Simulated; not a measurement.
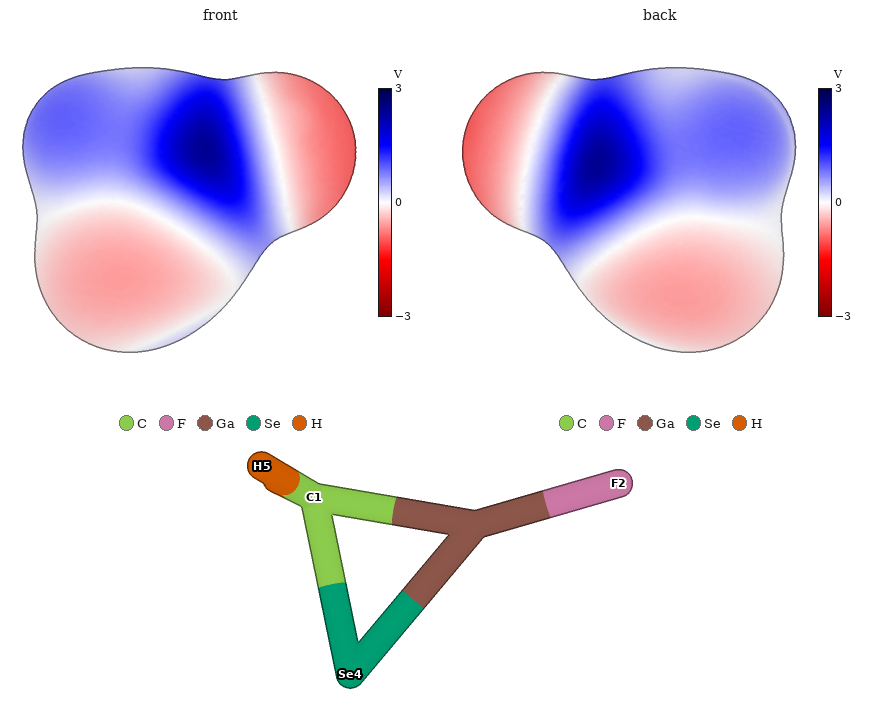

Figure 1: CH2FGaSe. The electrostatic potential painted on the density surface at 0.001 e/bohr³, seen from the front and from behind; red is negative and blue positive. The bare structure is drawn below in the same view.

Geometry: r2SCAN-D4/def2-SVP.

Computed with an electronic-structure code, isolated molecule in a Gaussian basis; Kohn-Sham density functional theory, functional PBE0.

Input file:

```
crystal:
  periodic: [false, false, false]
  atoms:
    - {symbol: C, position_ang: [-0.066723, -0.790143, -0.646475]}
    - {symbol: F, position_ang: [1.127963, 0.508083, 2.448342]}
    - {symbol: Ga, position_ang: [0.427234, 0.264725, 0.880689]}
    - {symbol: Se, position_ang: [-0.641880, 1.231531, -0.872077]}
    - {symbol: H, position_ang: [0.673530, -1.075051, -1.402991]}
    - {symbol: H, position_ang: [-0.943184, -1.447944, -0.622467]}
basis:
  gaussian:
    orbitals: def2-TZVPD
output:
  forces: true
  orbitals: {seedname: orbitals}
hamiltonian:
  xc: {name: PBE0}
```

Launched as:

```sh
dft run input.yaml --threads 2 --pin off --max-ram 4350MiB --events-out events.jsonl --progress --plain --runs-dir runs
```

**Describe the electrostatic potential map.**

The most negative region (about −0.9 V) lies over F2, the most positive (about +2.4 V) over Ga3.

Run time: the run behind this (6 atoms in its input) needed 13 s on 2 threads of Arm Neoverse V1. The host was shared, and the program was a development build.
